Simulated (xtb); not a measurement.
AlCl4 (charge −1): geometry relaxation (part 1 of 3)

System: AlCl4, charge −1, SMILES [Cl][Al-]([Cl])([Cl])[Cl].
Method: GFN2-xTB (xtb 6.7.1).

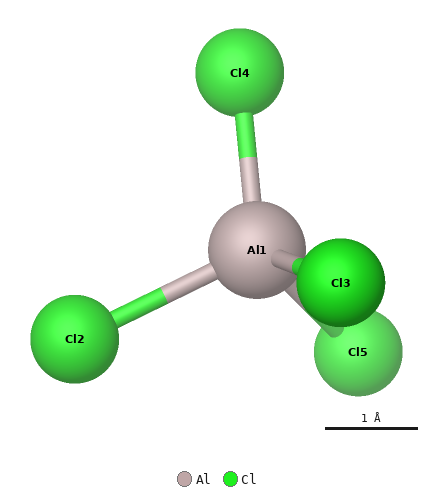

The input geometry (ball-and-stick view, seen at a tilt; atoms are numbered from 1 in the order of the input). Sticks mark near contacts.

**Input file (start.xyz)**
```
5
start
Al    -0.00963000     0.11071000    -0.07330000
Cl     0.09070000    -0.00086000     2.14592000
Cl     1.90263000     0.01158000    -0.69854000
Cl    -1.00213000     1.74660000    -0.66292000
Cl    -0.98134000    -1.73029000    -0.73874000
```

**File detailed.inp**
```
$chrg -1
$spin 0
$opt
   hessian=old
$end
```

Machine: 1 thread of Intel Xeon @ 2.50GHz (Skylake/Cascade Lake), 189 GiB of memory available, shared host.

Launch command:
```bash
xtb start.xyz -I detailed.inp --gfn 2 -o normal > start.out 2> xtb.err
```

**The program's output**
```
* xtb version 6.7.1
   ID    Z sym.   atoms
    1   13 Al     1
    2   17 Cl     2-5

           -------------------------------------------------
          |                Calculation Setup                |
           -------------------------------------------------

          program call               : xtb start.xyz -I detailed.inp --gfn 2 -o normal
          coordinate file            : start.xyz
          omp threads                :                     1

           -------------------------------------------------
          |                 G F N 2 - x T B                 |
           -------------------------------------------------

      * Hamiltonian:
        H0-scaling (s, p, d)           1.850000    2.230000    2.230000
        zeta-weighting                 0.500000
      * Dispersion:
        s8                             2.700000
        a1                             0.520000
        a2                             5.000000
        s9                             5.000000
      * Repulsion:
        kExp                           1.500000    1.000000
        rExp                           1.000000
      * Coulomb:
        alpha                          2.000000
        third order                    shell-resolved
        anisotropic                    true
        a3                             3.000000
        a5                             4.000000
        cn-shift                       1.200000
        cn-exp                         4.000000
        max-rad                        5.000000

          ...................................................
          :                      SETUP                      :
          :.................................................:
          :  # basis functions                  50          :
          :  # atomic orbitals                  45          :
          :  # shells                           15          :
          :  # electrons                        32          :
          :  max. iterations                   250          :
          :  Hamiltonian                  GFN2-xTB          :
          :  restarted?                      false          :
          :  GBSA solvation                  false          :
          :  PC potential                    false          :
          :  electronic temp.          300.0000000     K    :
          :  accuracy                    1.0000000          :
          :  -> integral cutoff          0.2500000E+02      :
          :  -> integral neglect         0.1000000E-07      :
          :  -> SCF convergence          0.1000000E-05 Eh   :
          :  -> wf. convergence          0.1000000E-03 e    :
          :  Broyden damping             0.4000000          :
          :  net charge                         -1          :
          :  unpaired electrons                  0          :
          ...................................................

 iter      E             dE          RMSdq      gap      omega  full diag
   1    -19.7511283 -0.197511E+02  0.848E+00    9.16       0.0  T
   2    -19.8236436 -0.725152E-01  0.474E+00    8.50       1.0  T
   3    -19.8406361 -0.169926E-01  0.155E+00    8.55       1.0  T
   4    -19.8411992 -0.563076E-03  0.926E-01    8.63       1.0  T
   5    -19.8411500  0.491657E-04  0.340E-01    8.55       1.0  T
   6    -19.8414245 -0.274495E-03  0.184E-01    8.64       1.0  T
   7    -19.8409103  0.514211E-03  0.364E-01    8.52       1.0  T
   8    -19.8414737 -0.563414E-03  0.562E-02    8.62       1.0  T
   9    -19.8414692  0.454599E-05  0.547E-02    8.63       1.0  T
  10    -19.8414766 -0.738833E-05  0.206E-02    8.62       2.2  T
  11    -19.8414651  0.114683E-04  0.539E-02    8.64       1.0  T
  12    -19.8414776 -0.125320E-04  0.104E-02    8.62       4.3  T
  13    -19.8414782 -0.575529E-06  0.179E-03    8.63      25.0  T
  14    -19.8414782  0.104767E-07  0.242E-03    8.62      18.5  T
  15    -19.8414782 -0.238313E-07  0.445E-04    8.63     100.5  T
  16    -19.8414782 -0.157783E-09  0.305E-04    8.63     146.5  T

   *** convergence criteria satisfied after 16 iterations ***

         #    Occupation            Energy/Eh            Energy/eV
      -------------------------------------------------------------
         1        2.0000           -0.9136833             -24.8626
       ...           ...                  ...                  ...
        10        2.0000           -0.2905482              -7.9062
        11        2.0000           -0.2890372              -7.8651
        12        2.0000           -0.2811214              -7.6497
        13        2.0000           -0.2769973              -7.5375
        14        2.0000           -0.2742319              -7.4622
        15        2.0000           -0.2708050              -7.3690
        16        2.0000           -0.2688343              -7.3154 (HOMO)
        17                          0.0481480               1.3102 (LUMO)
        18                          0.0641753               1.7463
        19                          0.0711495               1.9361
        20                          0.0920237               2.5041
        21                          0.1382705               3.7625
       ...                                ...                  ...
        45                          1.4345749              39.0368
      -------------------------------------------------------------
                  HL-Gap            0.3169824 Eh            8.6255 eV
             Fermi-level           -0.1103431 Eh           -3.0026 eV

 SCC (total)                   0 d,  0 h,  0 min,  0.032 sec
 SCC setup                      ...        0 min,  0.000 sec (  0.583%)
 Dispersion                     ...        0 min,  0.000 sec (  0.129%)
 classical contributions        ...        0 min,  0.000 sec (  0.097%)
 integral evaluation            ...        0 min,  0.004 sec ( 13.890%)
 iterations                     ...        0 min,  0.019 sec ( 59.087%)
 molecular gradient             ...        0 min,  0.008 sec ( 25.398%)
 printout                       ...        0 min,  0.000 sec (  0.655%)

         :::::::::::::::::::::::::::::::::::::::::::::::::::::
         ::                     SUMMARY                     ::
         :::::::::::::::::::::::::::::::::::::::::::::::::::::
         :: total energy             -19.807221481161 Eh    ::
         :: gradient norm              0.061688688620 Eh/a0 ::
         :: HOMO-LUMO gap              8.625529498025 eV    ::
         ::.................................................::
         :: SCC energy               -19.841474320192 Eh    ::
         :: -> isotropic ES            0.158899404750 Eh    ::
         :: -> anisotropic ES         -0.007843066382 Eh    ::
         :: -> anisotropic XC         -0.004624883533 Eh    ::
         :: -> dispersion             -0.006358125686 Eh    ::
         :: repulsion energy           0.034252839031 Eh    ::
         :: add. restraining           0.000000000000 Eh    ::
         :: total charge              -1.000000000000 e     ::
         :::::::::::::::::::::::::::::::::::::::::::::::::::::

      -----------------------------------------------------------
     |                   =====================                   |
     |                        A N C O P T                        |
     |                   =====================                   |
     |               Approximate Normal Coordinate               |
     |                Rational Function Optimizer                |
      -----------------------------------------------------------
      -----------------------------------------------------------
     |                   =====================                   |
     |                        A N C O P T                        |
     |                   =====================                   |
     |               Approximate Normal Coordinate               |
     |                Rational Function Optimizer                |
      -----------------------------------------------------------

          ...................................................
          :                      SETUP                      :
          :.................................................:
          :   optimization level            normal          :
          :   max. optcycles                   200          :
          :   ANC micro-cycles                  20          :
          :   degrees of freedom                 9          :
          :.................................................:
          :   RF solver                   davidson          :
          :   write xtbopt.log                true          :
          :   linear?                        false          :
          :   energy convergence         0.5000000E-05 Eh   :
          :   grad. convergence          0.1000000E-02 Eh/α :
          :   maxmium RF displ.          1.0000000          :
          :   Hlow (freq-cutoff)         0.1000000E-01      :
          :   Hmax (freq-cutoff)         5.0000000          :
          :   S6 in model hess.         20.0000000          :
          ...................................................

generating ANC from exact Hessian ...
Using Lindh-Hessian (1995)
 Shifting diagonal of input Hessian by    8.5820065111283355E-003
 Lowest  eigenvalues of input Hessian
    0.000000    0.000000    0.000000    0.000000    0.000000    0.000000
    0.010000    0.010378    0.011843    0.012105    0.014896    0.112920
    0.193347    0.329862    0.450048
 Highest eigenvalues
    0.012105    0.014896    0.112920    0.193347    0.329862    0.450048

........................................................................
.............................. CYCLE    1 ..............................
........................................................................

 iter      E             dE          RMSdq      gap      omega  full diag
   1    -19.8414782 -0.198415E+02  0.417E-05    8.63       0.0  T
   2    -19.8414782 -0.228439E-11  0.212E-05    8.63    2108.2  T
   3    -19.8414782 -0.458300E-12  0.135E-05    8.63    3324.5  T
     SCC iter.                  ...        0 min,  0.004 sec
     gradient                   ...        0 min,  0.008 sec
 * total energy  :   -19.8072215 Eh     change       -0.3592042E-09 Eh
   gradient norm :     0.0616881 Eh/α   predicted     0.0000000E+00 (-100.00%)
   displ. norm   :     0.2826441 α      lambda       -0.1229293E-01
   maximum displ.:     0.1740148 α      in ANC's #8, #3, #4, ...

........................................................................
.............................. CYCLE    2 ..............................
........................................................................

 iter      E             dE          RMSdq      gap      omega  full diag
   1    -19.8405048 -0.198405E+02  0.980E-01    8.82       0.0  T
   2    -19.8408218 -0.317005E-03  0.627E-01    8.91       1.0  T
   3    -19.8408588 -0.369997E-04  0.400E-01    8.95       1.0  T
   4    -19.8408910 -0.321425E-04  0.161E-01    9.00       1.0  T
   5    -19.8409034 -0.124444E-04  0.657E-02    9.00       1.0  T
   6    -19.8409079 -0.449425E-05  0.458E-02    9.00       1.0  T
   7    -19.8409119 -0.403377E-05  0.143E-02    9.00       3.1  T
   8    -19.8409123 -0.375171E-06  0.826E-03    9.00       5.4  T
   9    -19.8409124 -0.659459E-07  0.587E-03    8.99       7.6  T
  10    -19.8409124 -0.739100E-07  0.159E-03    8.99      28.2  T
  11    -19.8409124 -0.337381E-08  0.529E-04    8.99      84.6  T
  12    -19.8409124 -0.850129E-10  0.984E-05    8.99     454.4  T
     SCC iter.                  ...        0 min,  0.013 sec
     gradient                   ...        0 min,  0.008 sec
 * total energy  :   -19.8143895 Eh     change       -0.7168038E-02 Eh
   gradient norm :     0.0146078 Eh/α   predicted    -0.6637491E-02 (  -7.40%)
   displ. norm   :     0.1743281 α      lambda       -0.1395172E-02
   maximum displ.:     0.1163793 α      in ANC's #3, #5, #8, ...

........................................................................
.............................. CYCLE    3 ..............................
........................................................................

 iter      E             dE          RMSdq      gap      omega  full diag
   1    -19.8417849 -0.198418E+02  0.746E-01    8.99       0.0  T
   2    -19.8418528 -0.679554E-04  0.455E-01    8.97       1.0  T
   3    -19.8418684 -0.155271E-04  0.165E-01    8.96       1.0  T
   4    -19.8418738 -0.545936E-05  0.711E-02    8.95       1.0  T
   5    -19.8418771 -0.323933E-05  0.332E-02    8.96       1.3  T
   6    -19.8418779 -0.832485E-06  0.275E-02    8.96       1.6  T
   7    -19.8418790 -0.109614E-05  0.739E-03    8.96       6.1  T
   8    -19.8418791 -0.838091E-07  0.492E-03    8.96       9.1  T
   9    -19.8418791 -0.405307E-07  0.314E-03    8.96      14.2  T
  10    -19.8418791 -0.225545E-07  0.524E-04    8.96      85.3  T
  11    -19.8418791 -0.183960E-09  0.257E-04    8.96     173.9  T
     SCC iter.                  ...        0 min,  0.012 sec
     gradient                   ...        0 min,  0.008 sec
 * total energy  :   -19.8146949 Eh     change       -0.3054082E-03 Eh
   gradient norm :     0.0063496 Eh/α   predicted    -0.7187844E-03 ( 135.35%)
   displ. norm   :     0.1206820 α      lambda       -0.4826519E-03
   maximum displ.:     0.0998302 α      in ANC's #3, #1, #4, ...

........................................................................
.............................. CYCLE    4 ..............................
........................................................................

 iter      E             dE          RMSdq      gap      omega  full diag
   1    -19.8409491 -0.198409E+02  0.406E-01    9.05       0.0  T
   2    -19.8409764 -0.272825E-04  0.320E-01    9.06       1.0  T
   3    -19.8409791 -0.264525E-05  0.153E-01    9.07       1.0  T
   4    -19.8409806 -0.151715E-05  0.294E-02    9.07       1.5  T
   5    -19.8409810 -0.439068E-06  0.136E-02    9.07       3.3  T
   6    -19.8409812 -0.170521E-06  0.102E-02    9.07       4.4  T
   7    -19.8409813 -0.107376E-06  0.424E-03    9.07      10.5  T
   8    -19.8409813 -0.199633E-07  0.158E-03    9.07      28.4  T
   9    -19.8409813 -0.300141E-08  0.121E-03    9.07      37.1  T
  10    -19.8409813 -0.428051E-08  0.223E-04    9.07     200.4  T
  11    -19.8409813 -0.433147E-10  0.727E-05    9.07     615.1  T
     SCC iter.                  ...        0 min,  0.012 sec
     gradient                   ...        0 min,  0.008 sec
 * total energy  :   -19.8149128 Eh     change       -0.2178957E-03 Eh
   gradient norm :     0.0011028 Eh/α   predicted    -0.2448413E-03 (  12.37%)
   displ. norm   :     0.0531500 α      lambda       -0.2421607E-04
   maximum displ.:     0.0374600 α      in ANC's #5, #3, #4, ...

........................................................................
.............................. CYCLE    5 ..............................
........................................................................

 iter      E             dE          RMSdq      gap      omega  full diag
   1    -19.8408588 -0.198409E+02  0.170E-01    9.05       0.0  T
   2    -19.8408633 -0.453375E-05  0.131E-01    9.05       1.0  T
   3    -19.8408637 -0.423734E-06  0.614E-02    9.05       1.0  T
   4    -19.8408640 -0.258948E-06  0.112E-02    9.05       4.0  T
   5    -19.8408641 -0.871682E-07  0.473E-03    9.05       9.5  T
   6    -19.8408641 -0.154169E-07  0.302E-03    9.05      14.8  T
   7    -19.8408641 -0.102891E-07  0.809E-04    9.05      55.3  T
   8    -19.8408641 -0.749694E-09  0.565E-04    9.05      79.2  T
     SCC iter.                  ...        0 min,  0.009 sec
     gradient                   ...        0 min,  0.008 sec
 * total energy  :   -19.8149069 Eh     change        0.5914822E-05 Eh
   gradient norm :     0.0012190 Eh/α   predicted    -0.1212302E-04 (-304.96%)
   displ. norm   :     0.0347236 α      lambda       -0.2098742E-04
   maximum displ.:     0.0235084 α      in ANC's #5, #1, #3, ...

........................................................................
.............................. CYCLE    6 ..............................
........................................................................
```

Timing: the xtb run behind this (5 atoms in its input) needed 0.34 s on one thread of Intel Xeon at 2.5 GHz (Skylake/Cascade Lake). The machine was shared with other jobs, which can slow a run.
